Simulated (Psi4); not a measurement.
**Run report: COS, single-point calculation (part 1 of 2)**

COS, multiplicity 3, computed with CCSD(T)/def2-TZVP, UHF (Psi4 1.11).

The geometry is that of the parent species in another charge or spin state. The geometry comes from this level: PBE0-D4/def2-TZVP.

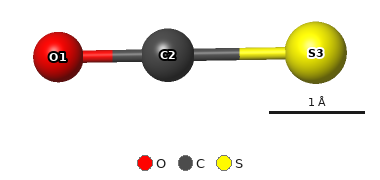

*The structure as given in the input (ball-and-stick view, seen at a tilt; atoms are numbered from 1 in the order of the input).*

**Input (job.py)**
```python
import psi4

psi4.set_memory('2200 MB')
psi4.set_num_threads(1)
psi4.set_output_file('run.log', False)

mol = psi4.geometry("""
0 3
O      0.921990     0.684410     0.582150
C      0.096740     0.071800     0.061080
S     -1.018720    -0.756210    -0.643230
symmetry c1
""")

options = {'reference': 'uhf', 'puream': True, 'e_convergence': 1e-09, 'd_convergence': 1e-08, 'scf_type': 'pk', 'num_frozen_docc': 7, 'maxiter': 100}
psi4.set_options(options)

result, w = psi4.energy('ccsd(t)/def2-TZVP', molecule=mol, return_wfn=True)
print(f'ccsd(t)/def2-TZVP energy: {result:.10f} Eh')
for k, v in sorted(psi4.core.scalar_variables().items()):
    print(f'{k:45s} {v:18.10f}')
```

Run on 1 thread of AMD EPYC (Zen 3), 192 GiB of memory available, shared host.

Launched with:
```bash
python job.py
```

**Log**
```
h
    h
    h

    -----------------------------------------------------------------------

    Memory:     2.0 GiB
    Threads:    1
                ecpint, einsums, f̶o̶r̶t̶e̶, gauxc, gcp, g̶d̶m̶a̶, geometric, g̶p̶u̶_̶d̶f̶c̶c̶,
                i̶n̶t̶e̶g̶r̶a̶t̶o̶r̶x̶x̶, i̶p̶i̶, libefp, m̶d̶i̶, m̶p̶2̶d̶, m̶r̶c̶c̶, ooo,
                o̶p̶e̶n̶f̶e̶r̶m̶i̶o̶n̶p̶s̶i̶4̶, pcmsolver, p̶s̶i̶4̶f̶o̶c̶k̶c̶i̶, p̶s̶i̶x̶a̶s̶,
                p̶y̶e̶i̶n̶s̶u̶m̶s̶, r̶e̶s̶p̶, s̶i̶m̶i̶n̶t̶, s̶n̶s̶m̶p̶2̶,
                v̶2̶r̶d̶m̶_̶c̶a̶s̶s̶c̶f̶

   => Loading Basis Set <=

    Name: DEF2-TZVP
    Role: ORBITAL
    Keyword: BASIS

         ---------------------------------------------------------
                                   SCF
                              UHF Reference
                        1 Threads,   2098 MiB Core
         ---------------------------------------------------------

  ==> Geometry <==

    Molecular point group: c1
    Full point group: C_inf_v

    Geometry (in Angstrom), charge = 0, multiplicity = 3:

       Center              X                  Y                   Z               Mass
    ------------   -----------------  -----------------  -----------------  -----------------
         O           -0.000013849669     0.000004121931     1.675378928447    15.994914619570
         C           -0.000013849669     0.000004121931     0.523058435051    12.000000000000
         S            0.000012126843    -0.000003609185    -1.034472992261    31.972071174400

  Running in c1 symmetry.

  Rotational constants: A = ************  B =      0.20460  C =      0.20460 [cm^-1]
  Rotational constants: A = ************  B =   6133.72182  C =   6133.72182 [MHz]
  Nuclear repulsion =   79.654995893813847

  Charge       = 0
  Multiplicity = 3
  Electrons    = 30
  Nalpha       = 16
  Nbeta        = 14

  ==> Algorithm <==

  SCF Algorithm Type is PK.
  DIIS enabled.
  MOM disabled.
  Fractional occupation disabled.
  Guess Type is SAD.
  Energy threshold   = 1.00e-09
  Density threshold  = 1.00e-08
  Integral threshold = 1.00e-12

  ==> Primary Basis <==

  Basis Set: DEF2-TZVP
    Blend: DEF2-TZVP
    Number of shells: 35
    Number of basis functions: 99
    Number of Cartesian functions: 114
    Spherical Harmonics?: true
    Max angular momentum: 3

  ==> Integral Setup <==

  Using in-core PK algorithm.
   Calculation information:
      Number of atoms:                   3
      Number of AO shells:              35
      Number of primitives:             67
      Number of atomic orbitals:       114
      Number of basis functions:        99

      Integral cutoff                 1.00e-12
      Number of threads:                 1

  Performing in-core PK
  Using 24507450 doubles for integral storage.
  We computed 182851 shell quartets total.
  Whereas there are 198765 unique shell quartets.

  ==> DiskJK: Disk-Based J/K Matrices <==

    J tasked:                  Yes
    K tasked:                  Yes
    wK tasked:                  No
    Memory [MiB]:             1573
    Schwarz Cutoff:          1E-12

  Minimum eigenvalue in the overlap matrix is 7.4308669350E-04.
  Reciprocal condition number of the overlap matrix is 1.4179840027E-04.
    Using symmetric orthogonalization.

  ==> Pre-Iterations <==

  SCF Guess: Superposition of Atomic Densities via on-the-fly atomic UHF (no occupation information).

   -------------------------
    Irrep   Nso     Nmo
   -------------------------
     A         99      99
   -------------------------
    Total      99      99
   -------------------------

  ==> Iterations <==

                        Total Energy        Delta E     RMS |[F,P]|

   @UHF iter SAD:  -509.68850249773953   -5.09689e+02   0.00000e+00
   @UHF iter   1:  -510.08967190171620   -4.01169e-01   4.15386e-03 ADIIS/DIIS
   @UHF iter   2:  -510.13253798572225   -4.28661e-02   3.33578e-03 ADIIS/DIIS
   @UHF iter   3:  -510.17317886516366   -4.06409e-02   6.04686e-04 ADIIS/DIIS
   @UHF iter   4:  -510.17748773807472   -4.30887e-03   2.42945e-04 ADIIS/DIIS
   @UHF iter   5:  -510.17885513297881   -1.36739e-03   1.37677e-04 ADIIS/DIIS
   @UHF iter   6:  -510.17947904446237   -6.23911e-04   1.10027e-04 ADIIS/DIIS
   @UHF iter   7:  -510.18011328423688   -6.34240e-04   9.55807e-05 DIIS
   @UHF iter   8:  -510.18127228791656   -1.15900e-03   7.39823e-05 DIIS
   @UHF iter   9:  -510.18226660320636   -9.94315e-04   4.69079e-05 DIIS
   @UHF iter  10:  -510.18251357576020   -2.46973e-04   3.17010e-05 DIIS
   @UHF iter  11:  -510.18265105718802   -1.37481e-04   1.92206e-05 DIIS
   @UHF iter  12:  -510.18267907858535   -2.80214e-05   1.04556e-05 DIIS
   @UHF iter  13:  -510.18268536442736   -6.28584e-06   3.99187e-06 DIIS
   @UHF iter  14:  -510.18268596219565   -5.97768e-07   2.52669e-06 DIIS
   @UHF iter  15:  -510.18268623292408   -2.70728e-07   1.48487e-06 DIIS
   @UHF iter  16:  -510.18268632980812   -9.68840e-08   8.44601e-07 DIIS
   @UHF iter  17:  -510.18268636761240   -3.78043e-08   4.22927e-07 DIIS
   @UHF iter  18:  -510.18268637462631   -7.01391e-09   1.37584e-07 DIIS
   @UHF iter  19:  -510.18268637509107   -4.64752e-10   4.17455e-08 DIIS
   @UHF iter  20:  -510.18268637512313   -3.20597e-11   1.67568e-08 DIIS
   @UHF iter  21:  -510.18268637512568   -2.55795e-12   5.98193e-09 DIIS
  Energy and wave function converged.

  ==> Post-Iterations <==

   @Spin Contamination Metric:   3.273957916E-02
   @S^2 Expected:                2.000000000E+00
   @S^2 Observed:                2.032739579E+00
   @S   Expected:                1.000000000E+00
   @S   Observed:                1.000000000E+00

    Orbital Energies [Eh]
    ---------------------

    Alpha Occupied:

       1A    -92.044929     2A    -20.623273     3A    -11.323874
       4A     -9.046921     5A     -6.742971     6A     -6.724119
       7A     -6.723319     8A     -1.482059     9A     -1.135698
      10A     -0.774400    11A     -0.719683    12A     -0.669841
      13A     -0.627805    14A     -0.552245    15A     -0.451213
      16A     -0.262951

    Alpha Virtual:

      17A      0.133089    18A      0.147070    19A      0.206225
      20A      0.250431    21A      0.308994    22A      0.326125
      23A      0.394553    24A      0.427369    25A      0.429070
      26A      0.441380    27A      0.442186    28A      0.554643
      29A      0.582960    30A      0.654002    31A      0.699144
      32A      0.711042    33A      0.717911    34A      0.843275
      35A      0.844009    36A      0.883454    37A      1.007036
      38A      1.136793    39A      1.303788    40A      1.337492
      41A      1.453530    42A      1.619424    43A      1.663606
      44A      1.695255    45A      1.696524    46A      1.697218
      47A      1.725635    48A      1.725709    49A      1.726025
      50A      1.751851    51A      1.803592    52A      1.852711
      53A      1.852816    54A      2.007530    55A      2.029418
      56A      2.031398    57A      2.047321    58A      2.084340
      59A      2.254342    60A      2.276455    61A      2.549055
      62A      2.574040    63A      2.595148    64A      2.634879
      65A      2.917052    66A      2.917053    67A      2.975880
      68A      3.223626    69A      3.223701    70A      3.248419
      71A      3.272044    72A      3.314355    73A      3.314430
      74A      3.405395    75A      3.569208    76A      3.590033
      77A      3.739873    78A      4.172512    79A      4.172705
      80A      4.330621    81A      5.175131    82A      5.552297
      83A      5.552297    84A      5.964570    85A      5.964571
      86A      6.768265    87A      6.768353    88A      6.856914
      89A      6.863515    90A      7.022307    91A      7.248476
      92A      7.261878    93A      7.634121    94A      9.493619
      95A      9.520952    96A     10.027655    97A     21.265457
      98A     23.816701    99A     45.381572

    Beta Occupied:

       1A    -92.035699     2A    -20.599976     3A    -11.308273
       4A     -9.037484     5A     -6.722146     6A     -6.718771
       7A     -6.699745     8A     -1.428131     9A     -1.042450
      10A     -0.718497    11A     -0.613790    12A     -0.607752
      13A     -0.522259    14A     -0.430888

    Beta Virtual:

      15A     -0.043834    16A      0.150791    17A      0.163280
      18A      0.216951    19A      0.224434    20A      0.261755
      21A      0.329496    22A      0.345338    23A      0.433115
      24A      0.446084    25A      0.467935    26A      0.514987
      27A      0.517048    28A      0.564978    29A      0.660393
      30A      0.699967    31A      0.721091    32A      0.729206
      33A      0.742079    34A      0.875041    35A      0.875376
      36A      0.905026    37A      1.017298    38A      1.164901
      39A      1.343788    40A      1.369273    41A      1.478078
      42A      1.624025    43A      1.705402    44A      1.729710
      45A      1.729817    46A      1.729900    47A      1.754116
      48A      1.761316    49A      1.761612    50A      1.763203
      51A      1.818229    52A      1.900212    53A      1.900217
      54A      2.052734    55A      2.065930    56A      2.066761
      57A      2.073185    58A      2.096851    59A      2.280658
      60A      2.297414    61A      2.579584    62A      2.597367
      63A      2.604289    64A      2.647038    65A      2.943113
      66A      2.943116    67A      2.994389    68A      3.270316
      69A      3.270426    70A      3.281387    71A      3.310748
      72A      3.332748    73A      3.332778    74A      3.423339
      75A      3.598778    76A      3.624239    77A      3.757613
      78A      4.176845    79A      4.197873    80A      4.339760
      81A      5.191558    82A      5.580406    83A      5.580406
      84A      5.985036    85A      5.985052    86A      6.821537
      87A      6.821657    88A      6.870588    89A      6.890017
      90A      7.038950    91A      7.269734    92A      7.289572
      93A      7.648240    94A      9.525314    95A      9.533727
      96A     10.031049    97A     21.278403    98A     23.827481
      99A     45.395234

    Final Occupation by Irrep:
              A
    DOCC [    14 ]
    SOCC [     2 ]
    NA   [    16 ]
    NB   [    14 ]

  @UHF Final Energy:  -510.18268637512568

   => Energetics <=

    Nuclear Repulsion Energy =             79.6549958938138474
    One-Electron Energy =                -861.2842065499439741
    Two-Electron Energy =                 271.4465242810044288
    Total Energy =                       -510.1826863751256838

  UHF NO Occupations:
  HONO-2 :   14  A 1.9915524
  HONO-1 :   15  A 1.0000000
  HONO-0 :   16  A 1.0000000
  LUNO+0 :   17  A 0.0084476
  LUNO+1 :   18  A 0.0052945
  LUNO+2 :   19  A 0.0016126
  LUNO+3 :   20  A 0.0004950

Computation Completed

Properties will be evaluated at   0.000000,   0.000000,   0.000000 [a0]

Properties computed using the SCF density matrix

 Multipole Moments:

 ------------------------------------------------------------------------------------
     Multipole            Electronic (a.u.)      Nuclear  (a.u.)        Total (a.u.)
 ------------------------------------------------------------------------------------

 L = 1.  Multiply by 2.5417464519 to convert [e a0] to [Debye]
 Dipole X            :          0.0000128            0.0000003            0.0000131
 Dipole Y            :          0.0000005           -0.0000001            0.0000004
 Dipole Z            :         -0.8217296           -0.0192484           -0.8409781
 Magnitude           :                                                    0.8409781

 ------------------------------------------------------------------------------------

	total time  =          3 seconds =       0.05 minutes
 MINTS: Wrapper to libmints.

   Calculation information:
      Number of threads:                 1
      Number of atoms:                   3
      Number of AO shells:              35
      Number of SO shells:              35
      Number of primitives:             67
      Number of atomic orbitals:       114
      Number of basis functions:        99

      Number of irreps:                  1
      Integral cutoff                 1.00e-12
      Number of functions per irrep: [  99 ]
```

Time and hardware: the Psi4 run behind this (3 atoms in its input) needed 2.7 min of wall time on one thread of AMD EPYC 7R43 (Zen 3). The machine was shared with other jobs.
